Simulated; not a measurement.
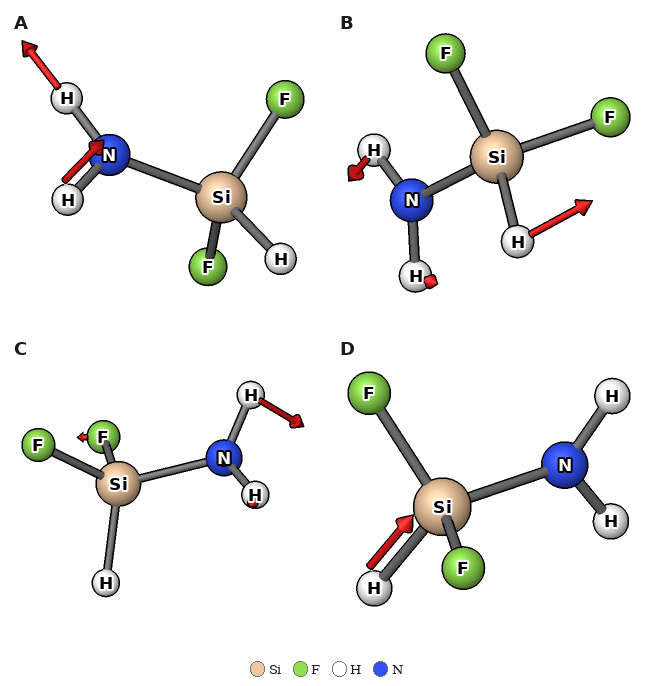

4 normal modes of one molecule or complex, as arrows. Harmonic vibrations computed with RKS PBE0-D4/def2-TZVP at a stationary point of the same level.

### Match the panels to the wavenumbers 347 cm⁻¹, 893 cm⁻¹, 2309 cm⁻¹, 3715 cm⁻¹.

A: 3715 cm⁻¹, out-of-phase stretching of 2 N–H bonds
B: 893 cm⁻¹, angle bending
C: 347 cm⁻¹
D: 2309 cm⁻¹, Si–H stretching

Timing: the PBE0-D4/def2-TZVP vibrational analysis behind this (7 atoms in its input) took 93 s on 4 threads of AMD EPYC. The host was shared, and the program was a development build.
